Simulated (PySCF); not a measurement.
**C₄H₆ClGa: NMR shifts at several levels of theory**

How much do the NMR shifts of C₄H₆ClGa (`ClC1=C[CH2][GaH][CH2]1`) depend on the level of theory, and what does each level cost?

Programs: PySCF 2.14.0, with density-fitted response routines of our own. Each step states its level of theory. These are calculated values for one molecule in the gas phase, unless marked as measured. Atoms count from 0, in the outputs and in this text.

1 further run of the same task is left out (for a known fault of the program). Runs told in other sessions of the task aren't counted.

### 1 The starting structure

12 atoms, charge 0, multiplicity 1; geometry from: PBE0-D3(BJ)/def2-SVP.

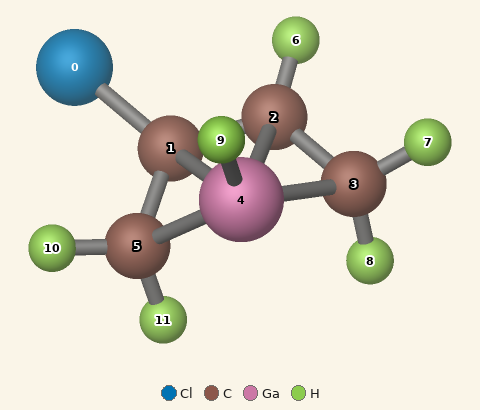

As it starts; chlorine blue, carbon brown, gallium pink, hydrogen green, atoms numbered.

### 2 Nuclear shieldings: PBE0/pcSseg-1

Job settings and geometry (Å):

```
{"job": {"kind": "nmr", "xc": "PBE0", "basis": "pcSseg-1", "pop": false}, "charge": 0, "multiplicity": 1}
Cl     1.846429    -1.394222     1.565827
C      0.761429    -0.672381     0.414899
C     -0.590632    -0.785571     0.582922
C     -1.494574    -0.057083    -0.354279
Ga    -0.183028     1.450473    -0.190648
C      1.319239     0.185114    -0.661731
H     -0.980861    -1.320164     1.454038
H     -2.519001     0.046353     0.021281
H     -1.502509    -0.452923    -1.380777
H     -0.166376     2.726383     0.707911
H      2.362855     0.468830    -0.488876
H      1.188093    -0.227165    -1.673090
```

Method: GIAO PBE0/pcSseg-1 NMR shielding, non-relativistic, gas phase.

The run is started by

```
> OMP_NUM_THREADS=1 python probes_run.py task.json out
```

One launch serves the whole session: the jobs run in the order shown.

Output:

```text
coarse grid: 49288 points
cycle   1  E = -2540.1125305955  dE =  2.233e-01  |g| = 1.011e+00  |ddm| = 3.434e+00
cycle   2  E = -2540.0255396089  dE =  8.699e-02  |g| = 1.228e+00  |ddm| = 1.258e+00
cycle   3  E = -2540.2125601090  dE = -1.870e-01  |g| = 1.179e-01  |ddm| = 8.508e-01
cycle   4  E = -2540.2147336651  dE = -2.174e-03  |g| = 7.424e-02  |ddm| = 1.930e-01
cycle   5  E = -2540.2161406942  dE = -1.407e-03  |g| = 1.076e-02  |ddm| = 7.897e-02
cycle   6  E = -2540.2161643935  dE = -2.370e-05  |g| = 5.118e-03  |ddm| = 1.612e-02
cycle   7  E = -2540.2161705970  dE = -6.203e-06  |g| = 1.124e-03  |ddm| = 5.919e-03
final grid: 102104 points
cycle   8  E = -2540.2161745934  dE =  2.507e-07  |g| = 1.513e-03  |ddm| = 3.205e-03
cycle   9  E = -2540.2161736286  dE =  9.648e-07  |g| = 2.442e-03  |ddm| = 4.255e-03
cycle  10  E = -2540.2161751751  dE = -1.547e-06  |g| = 2.400e-04  |ddm| = 2.649e-03
cycle  11  E = -2540.2161751882  dE = -1.310e-08  |g| = 5.520e-05  |ddm| = 2.760e-04
cycle  12  E = -2540.2161751890  dE = -7.585e-10  |g| = 7.406e-06  |ddm| = 6.391e-05
converged SCF energy = -2540.2161751890

GIAO shielding tensors (ppm)
atom      isotropic    diamagn.    paramagn.     s11        s22        s33       span
  0 Cl     671.839    1146.654    -474.814    445.630    561.042   1008.846    563.216
  1 C       41.455     256.110    -214.655    -63.236     77.184    110.417    173.653
  2 C       58.926     254.161    -195.235    -47.168     75.892    148.054    195.222
  3 C      160.571     251.356     -90.785    142.470    161.295    177.949     35.479
  4 Ga    1536.230    2638.095   -1101.865   1249.525   1396.949   1962.216    712.691
  5 C      156.033     249.734     -93.701    140.705    150.449    176.946     36.240
  6 H       24.810      31.179      -6.369     21.174     24.760     28.494      7.320
  7 H       29.615      29.438       0.177     24.904     26.319     37.621     12.716
  8 H       29.862      29.535       0.327     24.626     25.965     38.993     14.368
  9 H       27.045      27.296      -0.251     20.226     20.736     40.173     19.948
 10 H       29.552      29.633      -0.081     24.630     28.087     35.939     11.310
 11 H       29.507      29.031       0.477     24.961     25.551     38.011     13.050
```

It took 19 s on 1 thread of Arm Neoverse V1, shared host; peak memory 0.92 GiB.

Shifts follow as δ = σ(reference) − σ, with reference shieldings (ppm) from runs at the same level and on the same kind of geometry: ¹H TMS 31.27, ¹³C TMS 184.4, ⁷¹Ga GaH4- 1710, ³⁵Cl HCl 943. The references are single molecules in the gas phase. Shifts against hydride references such as AlH4− lie on their own scale. Atoms listed in one row are averaged.

```csv
atoms,environment,σ (ppm),δ (ppm)
C1,fully substituted alkene carbon bonded to Cl,41.5,143.0
C2,alkene CH,58.9,125.5
C5,allylic sp3 CH2 bonded to Ga,156.0,28.4
C3,allylic sp3 CH2 bonded to Ga,160.6,23.8
H6,hydrogen on an alkene CH,24.81,6.46
H9,"hydrogen on a Ga bonded to 2 C, in a 5-membered ring",27.04,4.22
"H10, H11",hydrogen on an allylic sp3 CH2 bonded to Ga,29.53,1.74
"H7, H8",hydrogen on an allylic sp3 CH2 bonded to Ga,29.74,1.53
Cl0,chlorine bonded to C,672,271
Ga4,"Ga bonded to 2 C, H, in a 5-membered ring",1536,174
```

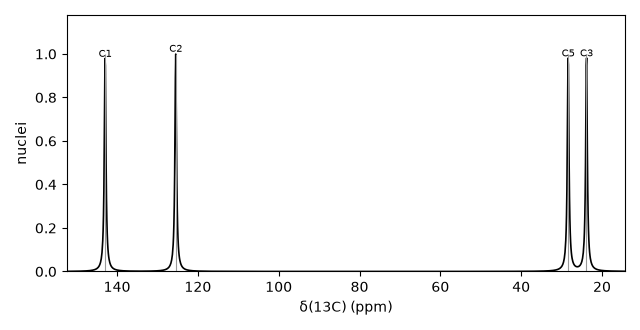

¹³C lines at the computed shifts, without couplings. Lines are broadened to a width of 0.48 ppm (Lorentzian).

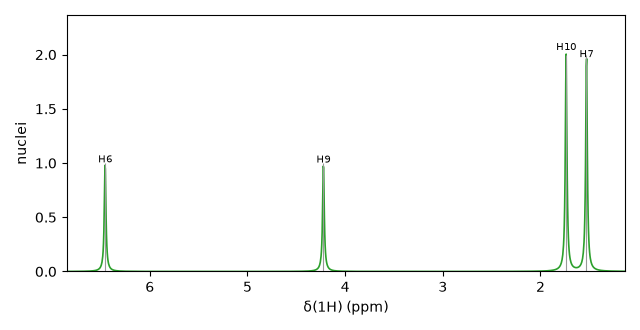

¹H lines at the computed shifts, without couplings. Lines are broadened to a width of 0.02 ppm (Lorentzian).

Ring of atoms C1, C2, C3, Ga4, C5: NICS(0) -10.7, NICS(1) -8.9, NICS(1)zz -10.6 ppm (means of both faces; NICS(1) differs between them: -13.7 and -4.2). The ring holds saturated atoms, so no π current runs round it: these values come from its σ bonds, any local π bonds and neighbouring rings, and say nothing of aromaticity.

The two faces differ (NICS(1)zz -15.1 and -6.1 ppm, in the same order).

### 3 Nuclear shieldings: mPW1PW91/pcSseg-1

Same as in step 2 but for these lines:

```diff
@@ -1,2 +1,2 @@
-{"job": {"kind": "nmr", "xc": "PBE0", "basis": "pcSseg-1", "pop": false}, "charge": 0, "multiplicity": 1}
+{"job": {"kind": "nmr", "xc": "mPW1PW91", "basis": "pcSseg-1", "pop": false}, "charge": 0, "multiplicity": 1}
 Cl     1.846429    -1.394222     1.565827
```

Level: GIAO mPW1PW91/pcSseg-1 NMR shielding, non-relativistic, gas phase.

Output:

```text
coarse grid: 49288 points
cycle   1  E = -2540.8516148789  dE =  2.244e-01  |g| = 1.001e+00  |ddm| = 3.432e+00
cycle   2  E = -2540.7652755760  dE =  8.634e-02  |g| = 1.218e+00  |ddm| = 1.260e+00
cycle   3  E = -2540.9511306244  dE = -1.859e-01  |g| = 1.169e-01  |ddm| = 8.491e-01
cycle   4  E = -2540.9532735707  dE = -2.143e-03  |g| = 7.329e-02  |ddm| = 1.910e-01
cycle   5  E = -2540.9546441408  dE = -1.371e-03  |g| = 1.086e-02  |ddm| = 7.808e-02
cycle   6  E = -2540.9546681467  dE = -2.401e-05  |g| = 5.084e-03  |ddm| = 1.607e-02
cycle   7  E = -2540.9546742233  dE = -6.077e-06  |g| = 1.148e-03  |ddm| = 5.873e-03
final grid: 102104 points
cycle   8  E = -2540.9546643709  dE =  2.828e-07  |g| = 1.576e-03  |ddm| = 3.240e-03
cycle   9  E = -2540.9546633106  dE =  1.060e-06  |g| = 2.548e-03  |ddm| = 4.423e-03
cycle  10  E = -2540.9546650066  dE = -1.696e-06  |g| = 2.417e-04  |ddm| = 2.758e-03
cycle  11  E = -2540.9546650197  dE = -1.313e-08  |g| = 5.544e-05  |ddm| = 2.748e-04
cycle  12  E = -2540.9546650205  dE = -7.731e-10  |g| = 7.768e-06  |ddm| = 6.521e-05
converged SCF energy = -2540.9546650205

GIAO shielding tensors (ppm)
atom      isotropic    diamagn.    paramagn.     s11        s22        s33       span
  0 Cl     670.355    1146.840    -476.485    443.152    558.885   1009.028    565.876
  1 C       40.385     256.405    -216.020    -64.469     76.013    109.610    174.080
  2 C       57.816     254.258    -196.442    -48.523     74.689    147.281    195.804
  3 C      159.518     251.431     -91.913    141.387    160.247    176.919     35.531
  4 Ga    1531.434    2638.317   -1106.883   1243.583   1391.652   1959.067    715.484
  5 C      154.995     249.842     -94.847    139.701    149.403    175.881     36.180
  6 H       24.873      31.241      -6.367     21.249     24.815     28.557      7.308
  7 H       29.660      29.487       0.173     24.977     26.394     37.609     12.632
  8 H       29.914      29.605       0.309     24.696     26.045     39.001     14.306
  9 H       27.105      27.370      -0.265     20.299     20.802     40.214     19.915
 10 H       29.596      29.678      -0.082     24.691     28.162     35.935     11.244
 11 H       29.567      29.118       0.449     25.044     25.627     38.028     12.984
```

Run time: 19 s. Hardware: 1 thread of Arm Neoverse V1, shared host; peak memory 0.9 GiB.

Key values: δ C1 143.2, C2 125.7, C5 28.5, C3 24.0, H6 6.44, H9 4.21 ppm.

### 4 Shielding tensors: WP04/pcSseg-1

Same as in step 3 but for these lines:

```diff
@@ -1,2 +1,2 @@
-{"job": {"kind": "nmr", "xc": "mPW1PW91", "basis": "pcSseg-1", "pop": false}, "charge": 0, "multiplicity": 1}
+{"job": {"kind": "nmr", "xc": "WP04", "basis": "pcSseg-1", "pop": false}, "charge": 0, "multiplicity": 1}
 Cl     1.846429    -1.394222     1.565827
```

Level: GIAO WP04/pcSseg-1 NMR shielding, non-relativistic, gas phase.

Output:

```text
coarse grid: 49288 points
cycle   1  E = -2559.4774447823  dE =  1.356e-01  |g| = 7.778e-01  |ddm| = 3.470e+00
cycle   2  E = -2559.2738520270  dE =  2.036e-01  |g| = 1.130e+00  |ddm| = 1.705e+00
cycle   3  E = -2559.5991350122  dE = -3.253e-01  |g| = 1.899e-01  |ddm| = 1.242e+00
cycle   4  E = -2559.6076739692  dE = -8.539e-03  |g| = 7.747e-02  |ddm| = 2.854e-01
cycle   5  E = -2559.6090877193  dE = -1.414e-03  |g| = 2.766e-02  |ddm| = 9.963e-02
cycle   6  E = -2559.6092468542  dE = -1.591e-04  |g| = 1.126e-02  |ddm| = 3.201e-02
cycle   7  E = -2559.6092768069  dE = -2.995e-05  |g| = 2.940e-03  |ddm| = 1.201e-02
cycle   8  E = -2559.6092791223  dE = -2.315e-06  |g| = 5.145e-04  |ddm| = 4.099e-03
final grid: 102104 points
cycle   9  E = -2559.6092587815  dE =  1.844e-08  |g| = 7.573e-04  |ddm| = 2.497e-03
cycle  10  E = -2559.6092584468  dE =  3.347e-07  |g| = 1.349e-03  |ddm| = 2.433e-03
cycle  11  E = -2559.6092589326  dE = -4.858e-07  |g| = 2.320e-04  |ddm| = 1.489e-03
cycle  12  E = -2559.6092589454  dE = -1.281e-08  |g| = 3.900e-05  |ddm| = 2.450e-04
cycle  13  E = -2559.6092589459  dE = -4.093e-10  |g| = 7.600e-06  |ddm| = 4.476e-05
converged SCF energy = -2559.6092589459

GIAO shielding tensors (ppm)
atom      isotropic    diamagn.    paramagn.     s11        s22        s33       span
  0 Cl     639.525    1150.865    -511.340    395.561    513.568   1009.444    613.884
  1 C       25.883     258.100    -232.217    -74.240     59.053     92.837    167.077
  2 C       45.037     256.071    -211.034    -60.316     59.900    135.528    195.845
  3 C      145.602     253.913    -108.311    126.552    146.503    163.751     37.199
  4 Ga    1536.378    2644.480   -1108.102   1242.027   1400.830   1966.277    724.250
  5 C      141.327     252.832    -111.505    125.370    136.276    162.335     36.965
  6 H       25.403      31.869      -6.467     21.956     25.291     28.961      7.005
  7 H       29.918      29.827       0.091     25.642     27.059     37.055     11.414
  8 H       30.260      30.624      -0.364     25.307     26.781     38.692     13.386
  9 H       27.858      28.448      -0.590     21.187     21.686     40.702     19.515
 10 H       29.839      30.052      -0.213     25.261     28.797     35.460     10.199
 11 H       29.970      30.229      -0.260     25.782     26.291     37.837     12.055
```

It took 19 s on 1 thread of Arm Neoverse V1, shared host; peak memory 0.89 GiB.

In short: δ C1 146.6, C2 127.4, C5 31.1, C3 26.8, H6 6.16, H9 3.71 ppm.

### 5 Nuclear shieldings: B97-2/pcSseg-1

Same as in step 4 but for these lines:

```diff
@@ -1,2 +1,2 @@
-{"job": {"kind": "nmr", "xc": "WP04", "basis": "pcSseg-1", "pop": false}, "charge": 0, "multiplicity": 1}
+{"job": {"kind": "nmr", "xc": "B97-2", "basis": "pcSseg-1", "pop": false}, "charge": 0, "multiplicity": 1}
 Cl     1.846429    -1.394222     1.565827
```

Level: GIAO B97-2/pcSseg-1 NMR shielding, non-relativistic, gas phase.

Output:

```text
coarse grid: 49288 points
cycle   1  E = -2541.1915271070  dE =  1.891e-01  |g| = 9.034e-01  |ddm| = 3.428e+00
cycle   2  E = -2541.1016108119  dE =  8.992e-02  |g| = 1.129e+00  |ddm| = 1.254e+00
cycle   3  E = -2541.2800636583  dE = -1.785e-01  |g| = 1.251e-01  |ddm| = 8.603e-01
cycle   4  E = -2541.2827792257  dE = -2.716e-03  |g| = 7.550e-02  |ddm| = 2.076e-01
cycle   5  E = -2541.2842395105  dE = -1.460e-03  |g| = 1.219e-02  |ddm| = 8.282e-02
cycle   6  E = -2541.2842698868  dE = -3.038e-05  |g| = 5.470e-03  |ddm| = 1.733e-02
cycle   7  E = -2541.2842769880  dE = -7.101e-06  |g| = 1.253e-03  |ddm| = 6.365e-03
final grid: 102104 points
cycle   8  E = -2541.2842532618  dE =  4.416e-07  |g| = 1.798e-03  |ddm| = 3.828e-03
cycle   9  E = -2541.2842515668  dE =  1.695e-06  |g| = 3.091e-03  |ddm| = 5.304e-03
cycle  10  E = -2541.2842541068  dE = -2.540e-06  |g| = 2.925e-04  |ddm| = 3.355e-03
cycle  11  E = -2541.2842541263  dE = -1.950e-08  |g| = 6.352e-05  |ddm| = 3.379e-04
cycle  12  E = -2541.2842541274  dE = -1.110e-09  |g| = 8.363e-06  |ddm| = 7.762e-05
cycle  13  E = -2541.2842541274  dE = -1.091e-11  |g| = 2.198e-06  |ddm| = 8.076e-06
converged SCF energy = -2541.2842541274

GIAO shielding tensors (ppm)
atom      isotropic    diamagn.    paramagn.     s11        s22        s33       span
  0 Cl     673.389    1147.281    -473.892    447.417    562.924   1009.826    562.410
  1 C       43.487     256.194    -212.707    -57.490     78.295    109.655    167.145
  2 C       60.924     254.263    -193.339    -42.122     77.480    147.412    189.534
  3 C      159.703     251.503     -91.799    141.770    160.647    176.692     34.922
  4 Ga    1539.741    2639.367   -1099.626   1250.469   1403.197   1965.556    715.088
  5 C      155.412     250.010     -94.598    140.259    150.205    175.772     35.513
  6 H       24.970      31.343      -6.373     21.368     24.938     28.604      7.236
  7 H       29.711      29.546       0.164     25.069     26.493     37.570     12.501
  8 H       29.978      29.745       0.232     24.801     26.136     38.996     14.195
  9 H       27.204      27.533      -0.330     20.408     20.930     40.273     19.865
 10 H       29.648      29.748      -0.100     24.790     28.252     35.902     11.112
 11 H       29.636      29.269       0.367     25.169     25.697     38.042     12.873
```

Wall time 20 s (1 thread of Arm Neoverse V1, shared host); peak memory 0.91 GiB.

Key values: δ C1 140.2, C2 122.8, C5 28.3, C3 24.0, H6 6.41, H9 4.17 ppm.

### 6 NMR shieldings: BHandHLYP/pcSseg-1

Same as in step 5 but for these lines:

```diff
@@ -1,2 +1,2 @@
-{"job": {"kind": "nmr", "xc": "B97-2", "basis": "pcSseg-1", "pop": false}, "charge": 0, "multiplicity": 1}
+{"job": {"kind": "nmr", "xc": "BHandHLYP", "basis": "pcSseg-1", "pop": false}, "charge": 0, "multiplicity": 1}
 Cl     1.846429    -1.394222     1.565827
```

Level: GIAO BHandHLYP/pcSseg-1 NMR shielding, non-relativistic, gas phase.

Output:

```text
coarse grid: 49288 points
cycle   1  E = -2540.5926502993  dE =  3.722e-01  |g| = 7.902e-01  |ddm| = 3.350e+00
cycle   2  E = -2540.5995633942  dE = -6.913e-03  |g| = 7.663e-01  |ddm| = 8.448e-01
cycle   3  E = -2540.6636835242  dE = -6.412e-02  |g| = 6.828e-02  |ddm| = 4.663e-01
cycle   4  E = -2540.6642709810  dE = -5.875e-04  |g| = 4.067e-02  |ddm| = 9.755e-02
cycle   5  E = -2540.6646869827  dE = -4.160e-04  |g| = 6.735e-03  |ddm| = 4.324e-02
cycle   6  E = -2540.6646980967  dE = -1.111e-05  |g| = 2.748e-03  |ddm| = 9.894e-03
cycle   7  E = -2540.6646997938  dE = -1.697e-06  |g| = 5.320e-04  |ddm| = 3.560e-03
final grid: 102104 points
cycle   8  E = -2540.6646893730  dE = -5.429e-08  |g| = 5.043e-04  |ddm| = 1.452e-03
cycle   9  E = -2540.6646893590  dE =  1.407e-08  |g| = 5.806e-04  |ddm| = 1.092e-03
cycle  10  E = -2540.6646894430  dE = -8.405e-08  |g| = 2.872e-05  |ddm| = 5.930e-04
cycle  11  E = -2540.6646894435  dE = -4.511e-10  |g| = 2.227e-05  |ddm| = 7.048e-05
converged SCF energy = -2540.6646894435

GIAO shielding tensors (ppm)
atom      isotropic    diamagn.    paramagn.     s11        s22        s33       span
  0 Cl     697.137    1146.779    -449.642    478.823    580.549   1032.038    553.215
  1 C       38.353     255.553    -217.200    -77.036     78.180    113.915    190.951
  2 C       55.316     254.577    -199.262    -58.692     75.898    148.741    207.433
  3 C      163.787     250.496     -86.708    147.345    163.557    180.460     33.115
  4 Ga    1581.448    2637.935   -1056.487   1300.246   1453.934   1990.163    689.917
  5 C      158.289     249.075     -90.786    144.456    151.145    179.265     34.808
  6 H       24.997      31.223      -6.226     21.231     24.873     28.888      7.657
  7 H       29.994      29.592       0.402     25.185     26.578     38.218     13.033
  8 H       30.193      29.749       0.444     24.805     26.375     39.399     14.594
  9 H       27.394      27.628      -0.235     20.601     21.126     40.454     19.853
 10 H       29.887      29.736       0.151     24.807     28.357     36.496     11.689
 11 H       29.808      29.279       0.530     25.189     25.844     38.392     13.203
```

Run time: 19 s. Hardware: 1 thread of Arm Neoverse V1, shared host; peak memory 0.91 GiB.

This run: δ C1 145.6, C2 128.7, C5 25.7, C3 20.2, H6 6.45, H9 4.05 ppm.

### 7 NMR shieldings: CAM-B3LYP/pcSseg-1

Same as in step 6 but for these lines:

```diff
@@ -1,2 +1,2 @@
-{"job": {"kind": "nmr", "xc": "BHandHLYP", "basis": "pcSseg-1", "pop": false}, "charge": 0, "multiplicity": 1}
+{"job": {"kind": "nmr", "xc": "CAM-B3LYP", "basis": "pcSseg-1", "pop": false}, "charge": 0, "multiplicity": 1}
 Cl     1.846429    -1.394222     1.565827
```

With the program's defaults for keys left out, this is: GIAO CAM-B3LYP/pcSseg-1 NMR shielding, non-relativistic, gas phase.

Output:

```text
coarse grid: 49288 points
cycle   1  E = -2540.7593820689  dE =  3.664e-01  |g| = 9.848e-01  |ddm| = 3.357e+00
cycle   2  E = -2540.7421344855  dE =  1.725e-02  |g| = 1.057e+00  |ddm| = 1.023e+00
cycle   3  E = -2540.8535007154  dE = -1.114e-01  |g| = 7.277e-02  |ddm| = 5.806e-01
cycle   4  E = -2540.8541155479  dE = -6.148e-04  |g| = 3.887e-02  |ddm| = 9.283e-02
cycle   5  E = -2540.8544798145  dE = -3.643e-04  |g| = 7.892e-03  |ddm| = 4.037e-02
cycle   6  E = -2540.8544957976  dE = -1.598e-05  |g| = 3.324e-03  |ddm| = 1.142e-02
cycle   7  E = -2540.8544983531  dE = -2.555e-06  |g| = 6.666e-04  |ddm| = 4.558e-03
final grid: 102104 points
cycle   8  E = -2540.8544884134  dE = -7.596e-08  |g| = 6.693e-04  |ddm| = 1.673e-03
cycle   9  E = -2540.8544883887  dE =  2.469e-08  |g| = 7.897e-04  |ddm| = 1.252e-03
cycle  10  E = -2540.8544885188  dE = -1.300e-07  |g| = 4.460e-05  |ddm| = 6.864e-04
cycle  11  E = -2540.8544885195  dE = -7.776e-10  |g| = 2.404e-05  |ddm| = 8.163e-05
converged SCF energy = -2540.8544885195

GIAO shielding tensors (ppm)
atom      isotropic    diamagn.    paramagn.     s11        s22        s33       span
  0 Cl     674.079    1146.989    -472.910    446.242    552.453   1023.540    577.298
  1 C       35.646     256.023    -220.377    -77.751     74.140    110.549    188.300
  2 C       53.322     254.375    -201.053    -59.293     72.817    146.442    205.735
  3 C      160.080     250.437     -90.357    142.878    160.270    177.091     34.213
  4 Ga    1511.140    2638.467   -1127.327   1236.678   1363.900   1932.842    696.164
  5 C      154.845     249.217     -94.372    140.596    148.164    175.776     35.180
  6 H       24.896      31.231      -6.335     21.298     24.732     28.660      7.362
  7 H       29.811      29.388       0.423     25.116     26.542     37.774     12.659
  8 H       30.029      29.700       0.328     24.795     26.264     39.027     14.232
  9 H       27.039      27.500      -0.461     20.259     20.740     40.119     19.860
 10 H       29.722      29.587       0.135     24.784     28.314     36.069     11.286
 11 H       29.665      29.239       0.426     25.156     25.799     38.039     12.883
```

Run time: 26 s. Hardware: 1 thread of Arm Neoverse V1, shared host; peak memory 0.97 GiB.

In short: δ C1 146.8, C2 129.1, C5 27.6, C3 22.4, H6 6.43, H9 4.29 ppm.

### 8 NMR shieldings: wB97X-D/pcSseg-1

Same as in step 7 but for these lines:

```diff
@@ -1,2 +1,2 @@
-{"job": {"kind": "nmr", "xc": "CAM-B3LYP", "basis": "pcSseg-1", "pop": false}, "charge": 0, "multiplicity": 1}
+{"job": {"kind": "nmr", "xc": "wB97X-D", "basis": "pcSseg-1", "pop": false}, "charge": 0, "multiplicity": 1}
 Cl     1.846429    -1.394222     1.565827
```

Method: GIAO wB97X-D/pcSseg-1 NMR shielding, non-relativistic, gas phase.

Output:

```text
coarse grid: 49288 points
cycle   1  E = -2540.7298893447  dE =  3.986e-01  |g| = 9.233e-01  |ddm| = 3.339e+00
cycle   2  E = -2540.7320112700  dE = -2.122e-03  |g| = 9.361e-01  |ddm| = 9.636e-01
cycle   3  E = -2540.8164063834  dE = -8.440e-02  |g| = 6.681e-02  |ddm| = 5.006e-01
cycle   4  E = -2540.8170660219  dE = -6.596e-04  |g| = 2.630e-02  |ddm| = 8.397e-02
cycle   5  E = -2540.8172383196  dE = -1.723e-04  |g| = 8.065e-03  |ddm| = 3.318e-02
cycle   6  E = -2540.8172589221  dE = -2.060e-05  |g| = 3.618e-03  |ddm| = 1.391e-02
cycle   7  E = -2540.8172625355  dE = -3.613e-06  |g| = 6.554e-04  |ddm| = 5.615e-03
final grid: 102104 points
cycle   8  E = -2540.8171685253  dE = -1.813e-06  |g| = 1.026e-03  |ddm| = 3.688e-03
cycle   9  E = -2540.8171686007  dE = -7.539e-08  |g| = 9.432e-04  |ddm| = 1.649e-03
cycle  10  E = -2540.8171687597  dE = -1.589e-07  |g| = 1.170e-04  |ddm| = 8.186e-04
cycle  11  E = -2540.8171687659  dE = -6.235e-09  |g| = 5.369e-05  |ddm| = 2.342e-04
cycle  12  E = -2540.8171687673  dE = -1.451e-09  |g| = 2.404e-05  |ddm| = 1.257e-04
cycle  13  E = -2540.8171687676  dE = -2.601e-10  |g| = 6.862e-06  |ddm| = 5.152e-05
converged SCF energy = -2540.8171687676

GIAO shielding tensors (ppm)
atom      isotropic    diamagn.    paramagn.     s11        s22        s33       span
  0 Cl     681.164    1146.890    -465.726    458.429    562.526   1022.538    564.109
  1 C       40.838     256.690    -215.852    -68.877     79.292    112.098    180.975
  2 C       57.498     255.093    -197.594    -52.189     76.108    148.577    200.766
  3 C      162.401     251.436     -89.035    145.456    162.688    179.059     33.603
  4 Ga    1520.502    2638.273   -1117.772   1245.465   1372.759   1943.280    697.814
  5 C      157.214     250.045     -92.831    143.059    150.611    177.972     34.913
  6 H       24.932      31.293      -6.361     21.344     24.769     28.683      7.339
  7 H       29.822      29.538       0.285     25.083     26.503     37.881     12.798
  8 H       30.050      29.769       0.281     24.784     26.242     39.124     14.341
  9 H       27.103      27.464      -0.362     20.322     20.795     40.190     19.868
 10 H       29.738      29.727       0.012     24.761     28.275     36.179     11.418
 11 H       29.681      29.299       0.382     25.126     25.795     38.122     12.995
```

It took 27 s on 1 thread of Arm Neoverse V1, shared host; peak memory 0.95 GiB.

Key values: δ C1 143.7, C2 127.0, C5 27.3, C3 22.1, H6 6.45, H9 4.28 ppm.

(Continued in part 2 of 2.)
